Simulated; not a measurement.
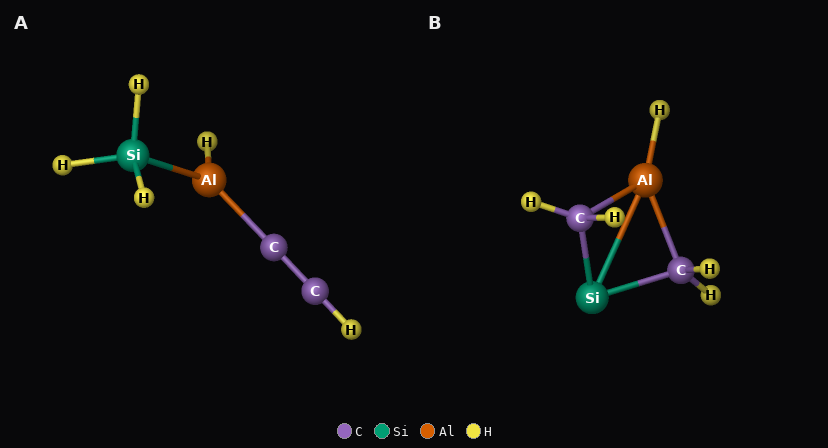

2 stationary structures of one formula. Geometries: PBE-D4/def2-SVP. Electronic energies: PBE-D4/def2-SVP, without zero-point energy. No frequency run is at hand to confirm each as a minimum. Each is one conformer, not always the lowest.

**Which is lowest in energy, and by how much?**

B is lowest; A lies 68.8 kJ/mol above it.

Timing: of two timed runs behind this (inputs of 9 atoms), the shorter needed 24 s of wall time and the longer 28 s, on 2 threads of Arm Neoverse V2. The hosts were shared, and the program was a development build.
